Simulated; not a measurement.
# Layer-resolved density of states of 2H-TaS₂ monolayer

The density of states of 2H-TaS₂ monolayer, projected onto the atoms of each layer (r²SCAN-D4, 18 × 18 k-points in the plane). Symbols along the top name the layers, the dashed line is the Fermi level. The brightest or darkest 1 % of values share one colour.

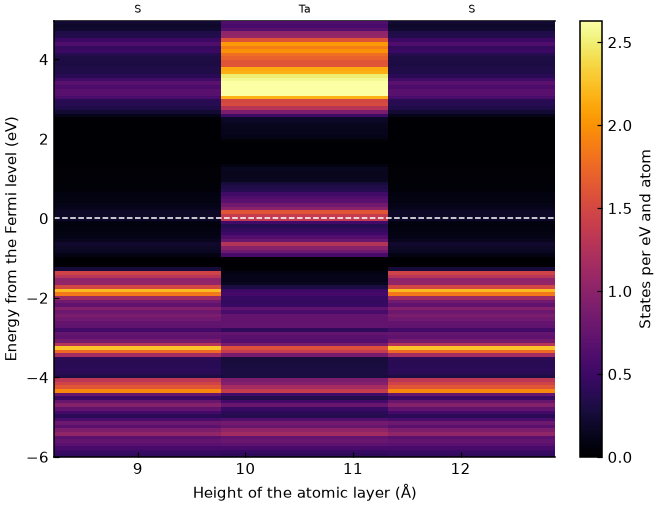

Within 1 eV of the Fermi level the Ta layer at 10.6 Å has the most states, 0.73 per eV and atom, and the S layers at 9.0 and 12.1 Å the fewest, 0.11. Spin–orbit coupling is left out.

Values given without a source come from calculations.

The run (SCF, bands and DOS, r2SCAN-D4, spin-polarised, TaS2, 3 atoms, k-mesh 18×18×1, cutoff 500 eV) took 25 s on 4 threads of Intel Xeon Platinum 8559C (Emerald Rapids), shared host.
